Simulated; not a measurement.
**Rb2MoF6 (started from the K2PtCl6 type) (Fm-3m): Hubbard U and Hund's J by constrained RPA**

Aim: U, U′ and J for the Mo t2g shell of Rb2MoF6 (started from the K2PtCl6 type) (Fm-3m).

Program: an electronic-structure code. Level of theory: non-magnetic PBEsol, then constrained RPA, plane waves, PAW. Results are calculated unless marked as measured.

The structure was built from a prototype and need not be the compound's stable phase.

### Step 1. Starting point

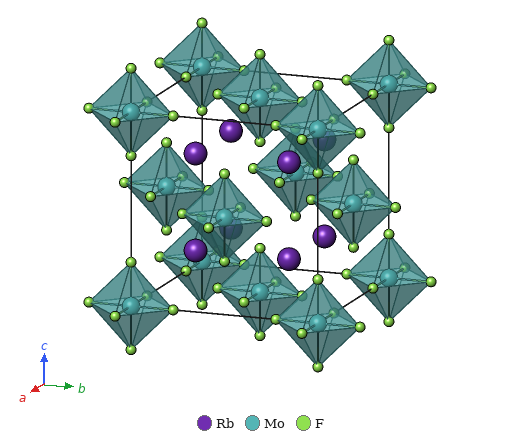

The starting structure, seen slightly off an axis (rubidium purple, molybdenum teal, fluorine green). This picture shows the conventional cell, with its axes. Some periodic images of atoms are drawn too.

The structure was relaxed with PBEsol. The structure type comes from a generator and need not be one that this composition takes. The structure was generated from a model, not taken from a measurement. The runs that relaxed it are not among those shown. The program's search for lower electronic states was switched off, so nothing shows that the state found is the lowest. The default PAW set here is soft_2. Its files were made with PBE.

### Step 2. PBEsol bands and orbital weights

This step: DFT, PBEsol, plane waves, PAW.

The input, input.yaml:

```yaml
crystal:
  lattice:
    - [4.32995759, 0.0, 4.32995759]
    - [4.32995759, 4.32995759, 0.0]
    - [0.0, 4.32995759, 4.32995759]
  atoms:
    - { symbol: Rb, position: [0.25, 0.25, 0.25] }
    - { symbol: Rb, position: [0.75, 0.75, 0.75] }
    - { symbol: Mo, position: [0.0, 0.0, 0.0] }
    - { symbol: F, position: [0.2253420918, 0.2253420918, 0.7746579082] }
    - { symbol: F, position: [0.7746579082, 0.7746579082, 0.2253420918] }
    - { symbol: F, position: [0.2253420918, 0.7746579082, 0.2253420918] }
    - { symbol: F, position: [0.7746579082, 0.2253420918, 0.7746579082] }
    - { symbol: F, position: [0.7746579082, 0.2253420918, 0.2253420918] }
    - { symbol: F, position: [0.2253420918, 0.7746579082, 0.7746579082] }
kpoints:
  mp_grid: { grid: [8, 8, 8] }
  band_path:
    path:
      - [[0.0, 0.0, 0.0], [0.5, 0.0, 0.5], [0.625, 0.25, 0.625]]
      - [[0.375, 0.375, 0.75], [0.0, 0.0, 0.0], [0.5, 0.5, 0.5], [0.5, 0.25, 0.75], [0.5, 0.0, 0.5]]
    npoints: 10
hamiltonian:
  xc: pbesol
scf:
  occupations: { method: gaussian, width: 0.08 }
  n_extra_bands: 19
  max_iter: 150
  lower_state_search: "off"
output:
  eigenvalues: true
  forces: true
  stress: true
  fatbands: true
  write_density: true
  write_potential: true
  elf: true
  volumetric_format: npy
```

The run is started by

```bash
dft run input.yaml --threads 4 --pin off --max-ram 14745MiB --backend cpu --events-out ev --progress --plain --runs-dir out
```

Numbers of over 12 decimals in the logs are rounded to 6 here.

Log:

```text
scf.n_extra_bands = 19 over 37 filled bands (N_el = 74.0): the run solves 56 bands
Engine: dft, aarch64-unknown-linux-gnu
Pseudopotentials: kind: paw
Pseudopotential: Rb, paw, valence charge 9, recommended cutoff 420 eV (normal), Rb.paw
Pseudopotential: Mo, paw, valence charge 14, recommended cutoff 420 eV (normal), Mo.paw
Pseudopotential: F, paw, valence charge 7, recommended cutoff 420 eV (normal), F.paw
Functional definition: PBEsol
  exchange = pbesol_x
  correlation = pbesol_c
Crystal: 9 atoms, lattice volume = 162.361 Å³
Basis set: ecut = 420 eV, 3143 PW (Γ), exchange–correlation on 90×90×90 points (8 copies of the dense FFT grid, shifted against one another)
Bands: 56, of which v1, the nominal top of the filled ones, is band 37 counted from 1 (36 counted from 0)
Symmetry: 48 space group operations
Space group: Fm-3m (ITA 225), of the structure as read, at distance tolerance 5.5e-5 Å
k-points: 29 of 512
Non-local potential: Rb, projectors of the file, l = 0: 3, l = 1: 2, l = 2: 2
Non-local potential: Mo, projectors of the file, l = 0: 3, l = 1: 2, l = 2: 2, l = 3: 1
Non-local potential: F, projectors of the file, l = 0: 2, l = 1: 2, l = 2: 1
PAW form: soft (Blöchl's): semilocal exchange-correlation on the pseudo side does not see the compensation charge
PAW frozen core: Rb, regenerated for the run's functional, and the local potential with it (the file was generated under x = pbe(κ = 0.804, μ = 0.219515), c = pbe(β = 0.066725))
PAW frozen core: Mo, regenerated for the run's functional, and the local potential with it (the file was generated under x = pbe(κ = 0.804, μ = 0.219515), c = pbe(β = 0.066725))
PAW frozen core: F, regenerated for the run's functional, and the local potential with it (the file was generated under x = pbe(κ = 0.804, μ = 0.219515), c = pbe(β = 0.066725))
PAW one-centre angular grid: Rb, 110 points (default); XC on 64 Gauss nodes
PAW one-centre angular grid: Mo, 590 points (default); XC on 64 Gauss nodes
PAW one-centre angular grid: F, 110 points (default); XC on 64 Gauss nodes
Initial density: superposition of atomic densities (neutral atoms: chi_scale 0, normalization atom), corrected by the library's trained network
Initial wavefunctions: pseudopotential atomic-orbital guess
Functional: x = pbesol(κ = 0.804, μ = 0.123457), c = pbesol(β = 0.046)
SCF iter   1: F=—  HF=-16140.782236 eV  |F-HF|=—  |Δ(HF+E_count)|=         —  Δρ=1.21e-2  dr2=1.53e-1  ethr=1.77e-3  ⟨swp⟩=6.1  Hψ=6918  notcnv=0  defer=142
preconditioner: auto → LDOS  [metal: Δε(μ)=0.001 eV  Ē_g=16.541 eV  σ=0.080 eV  W_gap=0.01  n_scr=26 (ndim 8)  ℏωp=22.9 eV  f_vac=0.167  D(μ)=31.63/eV (n_scr^D=536)  β→1.0]
SCF iter   2: F=—  HF=-16140.743896 eV  |F-HF|=—  |Δ(HF+E_count)|=   3.83e-2  Δρ=4.38e-3  dr2=2.73e-2  ethr=2.07e-4  ⟨swp⟩=2.0  Hψ=2699  notcnv=0  defer=287
SCF iter   3: F=—  HF=-16140.747562 eV  |F-HF|=—  |Δ(HF+E_count)|=   3.67e-3  Δρ=3.62e-3  dr2=2.34e-2  ethr=3.70e-5  ⟨swp⟩=3.0  Hψ=2583  notcnv=0  defer=287
SCF iter   4: F=—  HF=-16140.746289 eV  |F-HF|=—  |Δ(HF+E_count)|=   1.27e-3  Δρ=2.22e-3  dr2=1.40e-2  ethr=3.17e-5  ⟨swp⟩=1.2  Hψ=1426  notcnv=0  defer=287
SCF iter   5: F=—  HF=-16140.745312 eV  |F-HF|=—  |Δ(HF+E_count)|=   9.77e-4  Δρ=1.83e-3  dr2=9.52e-3  ethr=1.89e-5  ⟨swp⟩=1.0  Hψ=1336  notcnv=0  defer=287
SCF iter   6: F=—  HF=-16140.743349 eV  |F-HF|=—  |Δ(HF+E_count)|=   1.96e-3  Δρ=6.89e-4  dr2=1.26e-3  ethr=1.29e-5  ⟨swp⟩=2.0  Hψ=1401  notcnv=0  defer=287
SCF iter   7: F=—  HF=-16140.743150 eV  |F-HF|=—  |Δ(HF+E_count)|=   1.99e-4  Δρ=7.99e-5  dr2=1.01e-5  ethr=1.70e-6  ⟨swp⟩=2.0  Hψ=1828  notcnv=0  defer=287
SCF iter   8: F=—  HF=-16140.743336 eV  |F-HF|=—  |Δ(HF+E_count)|=   1.86e-4  Δρ=1.61e-5  dr2=3.70e-7  ethr=1.36e-8  ⟨swp⟩=2.1  Hψ=2119  notcnv=0  defer=287
SCF iter   9: F=-16140.743336 eV  HF=-16140.743336 eV  |F-HF|=6.54e-9  |Δ(HF+E_count)|=   3.22e-7  Δρ=5.86e-6  dr2=3.10e-8  ethr=1.35e-10  ⟨swp⟩=16.6  Hψ=13390  notcnv=0
SCF 1 converged in 9 iterations: F = -16140.743336 eV  dr2 = 3.10e-8
  greatest PAW one-centre occupation: 0.999 electrons in one spin orbital (limit 2), on the Mo atom at site 2 (counted from 0), in its partial waves of l = 0
NSCF: frozen V_eff on 62 k-points
SCF converged after 9 iterations
Free energy (F): -16140.743336 eV
Harris-Foulkes:  -16140.743336 eV  (|F-HF|=6.54e-9)
Internal energy: -16140.639955 eV  (E = F + TS)
E sigma→0 (E₀):  -16140.691646 eV
Entropy (-TS):   -0.103381 eV (-11.487 meV/atom)
Fermi energy:    6.092421 eV
--- Per-component energies (eV) ---
  E_band       = -664.216953
  E_kinetic    = 2058.935413
  E_local      = -7162.788708  (includes V_loc(G=0)·N_el)
  E_nonlocal   = 936.289095
  E_hartree    = 2611.676290
  E_xc         = -910.225824
  E_vxc        = -1106.005976  (∫ρ·V_xc dr)
  E_paw        = -9442.681854  (= ΣΔE_a)
  E_vpaw       = -614.008146  (= ΣTr[D̂ρ^β])
  E_aug_tail   = 0.012090  (compensation charges beyond the density's cutoff)
  E_ewald      = -4232.567753
  E_core_change = 0.711297  (= ΣΔE_core)
  E_smearing   = -0.103381  (= −TS)
  E_closure    = 0.000000  (closes the sum)
  Σ components = -16140.743336   (vs F -16140.743336, Δ=0.00e0)
--- Forces (eV/Å), atoms counted from 1 ---
  atom   1  Rb     0.00000000    -0.00000000    -0.00000000
  atom   2  Rb     0.00000000    -0.00000000     0.00000000
  atom   3  Mo     0.00000000    -0.00000000     0.00000000
  atom   4  F      0.00328885    -0.00000000     0.00000000
  atom   5  F     -0.00328885     0.00000000     0.00000000
  atom   6  F     -0.00000000     0.00000000     0.00328885
  atom   7  F      0.00000000     0.00000000    -0.00328885
  atom   8  F      0.00000000     0.00328885    -0.00000000
  atom   9  F     -0.00000000    -0.00328885    -0.00000000
  max |Σ_I F_I| component: 6.51e-18 eV/Å
--- Stress (GPa, compression-positive) ---
        0.008365       0.000000      -0.000000
        0.000000       0.008365       0.000000
       -0.000000      -0.000000       0.008365
  P = ⅓ Tr σ = 0.0084 GPa (0.084 kbar)
--- Band table (eV; the first three rows and the last of 29) ---
  k-point 0: bands = [... 33 lower, 0.9241, 0.9241, 0.9241, 6.0581, 6.0581, 6.0581, 8.4279, 9.7975, ... 15 higher]
  k-point 1: bands = [... 33 lower, 0.9069, 0.9069, 0.9124, 6.0655, 6.0685, 6.0685, 8.6016, 9.7917, ... 15 higher]
  k-point 2: bands = [... 33 lower, 0.8634, 0.8634, 0.8822, 6.0827, 6.0927, 6.0927, 9.0811, 9.7746, ... 15 higher]
  k-point 28: bands = [... 33 lower, 0.6889, 0.8175, 0.8175, 6.1185, 6.1185, 6.1956, 9.3924, 9.8322, ... 15 higher]
```

Run time: 13 s. Hardware: 4 threads of Arm Neoverse V1, shared host; peak memory 0.71 GiB.

In the SCF lines HF is the Harris–Foulkes energy and dr2 the Hartree energy of the density residual, in eV; the loop may stop once dr2 is under the threshold and the program's other checks hold. Hψ counts applications of the Hamiltonian.

Numbers from this step:

- pressure: 0.008365 GPa

Electronic bands along the path, in eV, zero at the Fermi level:

| point | band 34 | band 35 | band 36 | band 37 | band 38 | band 39 | band 40 | band 41 |
| --- | --- | --- | --- | --- | --- | --- | --- | --- |
| Γ | -5.17 | -5.17 | -5.17 | -0.03 | -0.03 | -0.03 | 2.34 | 3.71 |
| X | -5.40 | -5.40 | -5.18 | -0.05 | 0.10 | 0.10 | 3.15 | 3.85 |
| U | -5.37 | -5.36 | -5.23 | -0.01 | 0.08 | 0.08 | 3.29 | 3.76 |
| jump to K | -5.37 | -5.36 | -5.23 | -0.01 | 0.08 | 0.08 | 3.29 | 3.76 |
| Γ | -5.17 | -5.17 | -5.17 | -0.03 | -0.03 | -0.03 | 2.34 | 3.71 |
| L | -5.30 | -5.30 | -5.26 | 0.01 | 0.03 | 0.03 | 3.65 | 3.65 |
| W | -5.40 | -5.27 | -5.27 | 0.03 | 0.03 | 0.10 | 3.30 | 3.74 |
| X | -5.40 | -5.40 | -5.18 | -0.05 | 0.10 | 0.10 | 3.15 | 3.85 |

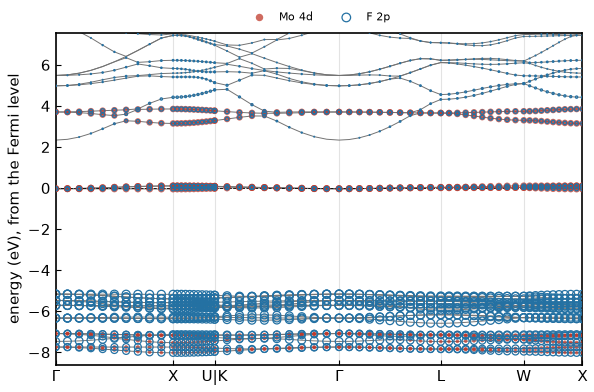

Electronic bands along the path; dots are coloured as in the legend, and their area grows with the weight.

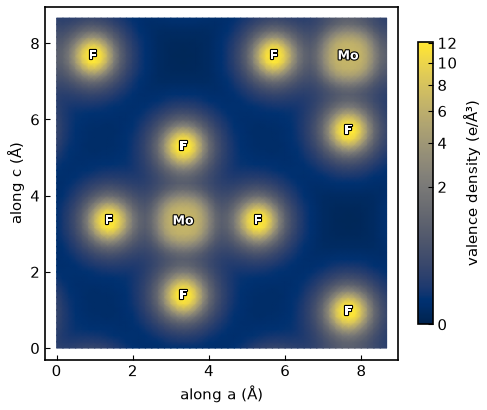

Valence density in the ac plane of the conventional cell at fractional y = 0.000, with atoms of Mo and F within 0.2 Å of it. It is the smooth field of the valence electrons, not physical close to the nuclei. The map starts off the cell's origin, so that atoms lie inside it. The colour scale is stretched toward low values.

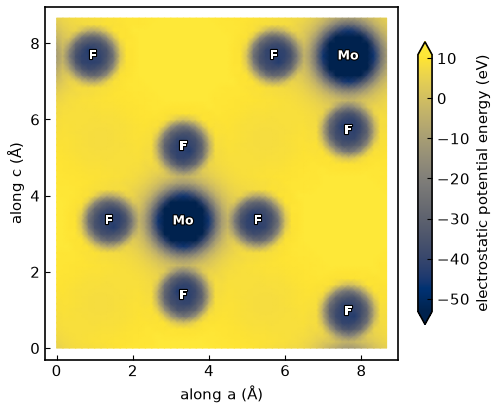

Electrostatic potential energy in the ac plane of the conventional cell at fractional y = 0.000, with atoms of Mo and F within 0.2 Å of it. With pseudopotentials it is smooth inside the atoms' cores, unlike the true potential. The map starts off the cell's origin, so that atoms lie inside it.

### Step 3. Constrained RPA: Mo t2g, bands v1 to c2, 4×4×4 mesh, medium accuracy

Constrained RPA screens the interaction with every transition except those inside the target bands, which a later many-body model would treat itself.

This step: constrained RPA on PBEsol, plane waves, PAW.

input.yaml, the sections that differ from step 2:

```yaml
kpoints:
  mp_grid: { grid: [8, 8, 8] }
output:
  crpa:
    kmesh: [4, 4, 4]
    target_bands: [v1, c2]
    projections: [{ species: Mo, l: d, shell: 4, orbitals: [dxz, dyz, dxy] }]
  local_orbitals:
    kmesh: [8, 8, 8]
    orbitals: [{ species: Mo, l: d, shell: 4, orbitals: [dxz, dyz, dxy] }]
    window: { bands: [v1, c2] }
    seedname: lo
# crystal, hamiltonian, scf: as in step 2
```

Log:

```text
[...]
Crystal: 9 atoms, lattice volume = 162.361 Å³
Basis set: ecut = 420 eV, 3143 PW (Γ)
Bands: 56, of which v1, the nominal top of the filled ones, is band 37 counted from 1 (36 counted from 0)
Symmetry: 48 space group operations
[...]
k-points: 29 of 512
[...]
SCF iter   1: F=—  HF=-16140.782364 eV  |F-HF|=—  |Δ(HF+E_count)|=         —  Δρ=1.21e-2  dr2=1.53e-1  ethr=1.77e-3  ⟨swp⟩=6.1  Hψ=6918  notcnv=0  defer=142
[...]
SCF iter   9: F=-16140.743294 eV  HF=-16140.743294 eV  |F-HF|=5.96e-9  |Δ(HF+E_count)|=   3.22e-7  Δρ=5.83e-6  dr2=3.05e-8  ethr=1.35e-10  ⟨swp⟩=10.6  Hψ=6991  notcnv=0
SCF 1 converged in 9 iterations: F = -16140.743294 eV  dr2 = 3.05e-8
[...]
NSCF: frozen V_eff on 32 k-points
[...]
cRPA screening: q 1/64
cRPA screening: q 2/64
cRPA screening: q 10/64 (q-point 3)
cRPA screening: q 14/64 (q-point 6)
cRPA screening: q 20/64 (q-point 7)
cRPA screening: q 44/64 (q-point 8)
cRPA screening: q 56/64 (q-point 11)
cRPA screening: q 59/64 (q-point 28)
SCF converged after 9 iterations
Free energy (F): -16140.743294 eV
[...]
Internal energy: -16140.639913 eV  (E = F + TS)
E sigma→0 (E₀):  -16140.691604 eV
Entropy (-TS):   -0.103381 eV (-11.487 meV/atom)
Fermi energy:    6.092427 eV
[...]
--- Band table (eV; the first three rows and the last of 29) ---
  k-point 0: bands = [... 33 lower, 0.9241, 0.9241, 0.9241, 6.0581, 6.0581, 6.0581, 8.4279, 9.7975, ... 15 higher]
  k-point 1: bands = [... 33 lower, 0.9069, 0.9069, 0.9124, 6.0655, 6.0685, 6.0685, 8.6016, 9.7917, ... 15 higher]
  k-point 2: bands = [... 33 lower, 0.8634, 0.8634, 0.8822, 6.0827, 6.0927, 6.0927, 9.0811, 9.7745, ... 15 higher]
  k-point 28: bands = [... 33 lower, 0.6889, 0.8175, 0.8175, 6.1185, 6.1185, 6.1956, 9.3924, 9.8322, ... 15 higher]
--- cRPA (band scheme, projected local orbitals): target bands 37..39 (1-based), 3 Wannier function(s), 4×4×4 mesh, 78 bands' worth read of 83 solved, ecut_chi 136.0 eV, v(q+G=0) probe_charge, pair densities all_electron ---
  bands read: the sum over 78 bands ends inside a degenerate multiplet in 15 slots, whose members it reads at an even weight; the widest, k=0: bands 77 to 79 (counted from 1) at 2/3 each
  χ-basis size per q: N_G = 561..604
  window electrons = 2.0000, filled by tetrahedron_uncorrected; constrained ε̄⁻¹(q = 0, 0) head = 0.472020; min gauge Gram eig = 0.7330
  Kanamori averages over each shell's own Wannier functions (sites counted from 0, functions from 1):
    Site 2, 4D, 3 of 5 d orbitals (Wannier functions 1, 2, 3; wannier90's mr 2, 3, 5):
      screened: U = 5.7605 eV, U' = 5.0082 eV, J = 0.3436 eV
      screened, to within: U = 2.4e-2 eV, U' = 2.4e-2 eV, J = 6.9e-4 eV
      bare: V = 12.9342 eV, V' = 11.8744 eV, J = 0.4714 eV
  Hermiticity witness max|P − P†| over intra, direct and exchange elements: 3.55e-15 eV (screened), 4.14e-26 eV (bare)
  Reality witness max|Im| over intra, direct and exchange elements: 1.61e-20 eV (screened), 1.55e-20 eV (bare)
```

Run time: 1.8 min. Hardware: 4 threads; peak memory 1.1 GiB; 7.1 min of CPU time.

Numbers from this step:

| Quantity | Value |
| --- | --- |
| U | 5.760 eV |
| U prime (inter-orbital) | 5.008 eV |
| J | 0.3436 eV |
| bare V | 12.93 eV |
| bare J | 0.4714 eV |
| stated bound on U | 0.02312 eV |
| U over bare V | 0.4454 |
| electrons in the window | 2.000 |
| head of the constrained inverse dielectric matrix | 0.4720 |
| least eigenvalue of the projection's overlap | 0.7330 |
| target functions | 3 |
| bands in the sums | 78 |
| r.m.s. miss of the model bands | 2.05e-5 eV |
| width of the target bands | 0.1501 eV |
| weight of the projected orbitals in the window | 0.7437 |

On the Mo t2g shell, screening brings the on-site interaction from 12.9 eV down to U = 5.76 eV.

Kanamori averages over each shell's functions. Crpa shells, by row:

| site | element | shell | orbitals | U (eV) | U' (eV) | J (eV) | bare V (eV) | bare V' (eV) | bare J (eV) | bound on U (eV) |
| --- | --- | --- | --- | --- | --- | --- | --- | --- | --- | --- |
| 3 | Mo | 4D | 3 | 5.76 | 5.008 | 0.3436 | 12.93 | 11.87 | 0.4714 | 0.02312 |

Density-density elements U_iijj, eV. U matrix, by row:

| orbital | Mo3 dxz | Mo3 dyz | Mo3 dxy |
| --- | --- | --- | --- |
| Mo3 dxz | 5.76 | 5.008 | 5.008 |
| Mo3 dyz | 5.008 | 5.76 | 5.008 |
| Mo3 dxy | 5.008 | 5.008 | 5.76 |

Exchange elements U_ijji, eV. J matrix, by row:

| orbital | Mo3 dxz | Mo3 dyz | Mo3 dxy |
| --- | --- | --- | --- |
| Mo3 dxz | - | 0.344 | 0.344 |
| Mo3 dyz | 0.344 | - | 0.344 |
| Mo3 dxy | 0.344 | 0.344 | - |

Projected local orbitals of the target window. The electronic bands at the labelled points (eV, zero at the Fermi level; # counts the bands kept):

| point | #1 | #2 | #3 |
| --- | --- | --- | --- |
| Γ | -0.03 | -0.03 | -0.03 |
| X | -0.05 | 0.10 | 0.10 |
| U | -0.01 | 0.08 | 0.08 |
| jump to K | -0.01 | 0.08 | 0.08 |
| Γ | -0.03 | -0.03 | -0.03 |
| L | 0.01 | 0.03 | 0.03 |
| W | 0.03 | 0.03 | 0.10 |
| X | -0.05 | 0.10 | 0.10 |

The same for Kohn-Sham, solved directly:

| point | #1 | #2 | #3 |
| --- | --- | --- | --- |
| Γ | -0.03 | -0.03 | -0.03 |
| X | -0.05 | 0.10 | 0.10 |
| U | -0.01 | 0.08 | 0.08 |
| K | -0.01 | 0.08 | 0.08 |
| Γ | -0.03 | -0.03 | -0.03 |
| L | 0.01 | 0.03 | 0.03 |
| W | 0.03 | 0.03 | 0.10 |
| X | -0.05 | 0.10 | 0.10 |

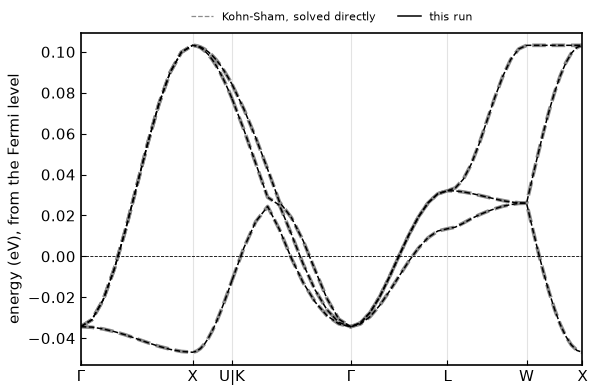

Electronic bands along the path; dashed: Kohn-Sham, solved directly.

Onsite levels, by row:

| orbital | level less Fermi level (eV) |
| --- | --- |
| Mo3 dxz | 0.0294 |
| Mo3 dyz | 0.0294 |
| Mo3 dxy | 0.0294 |

Largest distinct elements between sites. Hoppings, by row:

| from | to | cell | distance (Å) | t (eV) |
| --- | --- | --- | --- | --- |
| Mo3 dxz | Mo3 dxz | 0 -1 1 | 6.123 | -0.018 |
| Mo3 dyz | Mo3 dxy | 1 0 0 | 6.123 | 0.0016 |
| Mo3 dxy | Mo3 dxy | 0 -1 1 | 6.123 | 9.00e-4 |
| Mo3 dyz | Mo3 dyz | 1 -1 1 | 8.66 | 7.00e-4 |
| Mo3 dyz | Mo3 dyz | 2 -2 0 | 12.25 | -2.00e-4 |
| Mo3 dxy | Mo3 dxy | -1 1 -1 | 8.66 | -1.00e-4 |
| Mo3 dxy | Mo3 dxy | 1 -2 0 | 10.61 | -1.00e-4 |
| Mo3 dxy | Mo3 dxy | 2 -2 -1 | 13.69 | 0 |
| Mo3 dyz | Mo3 dyz | 3 -3 0 | 18.37 | 0 |
| Mo3 dxy | Mo3 dxy | -3 1 1 | 15 | 0 |
| Mo3 dxy | Mo3 dyz | 0 -1 3 | 16.2 | 0 |
| Mo3 dyz | Mo3 dyz | 2 -2 -2 | 17.32 | 0 |

### Step 4. Summary of results

- Mo t2g: U 5.76 eV, U′ 5.01 eV, J 0.34 eV, bare V 12.9 eV
- method: constrained RPA on non-magnetic PBEsol, 4×4×4 mesh, static; search for lower states off

In words: For Mo t2g, screening cuts the on-site interaction from 12.93 eV to 5.76 eV (45 %), while J goes only from 0.47 eV to 0.34 eV: the monopole is screened far more than the multipoles. U − 2J differs from U′ by +0.07 eV, so the Kanamori relation holds well. U is 38 times the width of the target bands. The parent state is non-magnetic and the interaction static (zero frequency); U depends on the window and the orbitals, so it belongs to this model alone. The bands cross the Fermi level under this constraint, which need not be the crystal's state: magnetic order, correlation or a lattice distortion may open a gap.

[Paths, hosts, dates, memory and timing lines, banners, echoed tables and standing remarks are left out of the program output.]

[Logs are printed without paths, hosts, clocks, repeated set-up lines and the standing remarks that a program may print on its own settings, such as how far it seeks lower states.]

[Runs of the session that timed out or met a known fault of the program may be left out.]

[Hosts, paths, dates, database ids (printed as entryN), source tags and the programs' standing remarks are cut or masked in the printed files.]
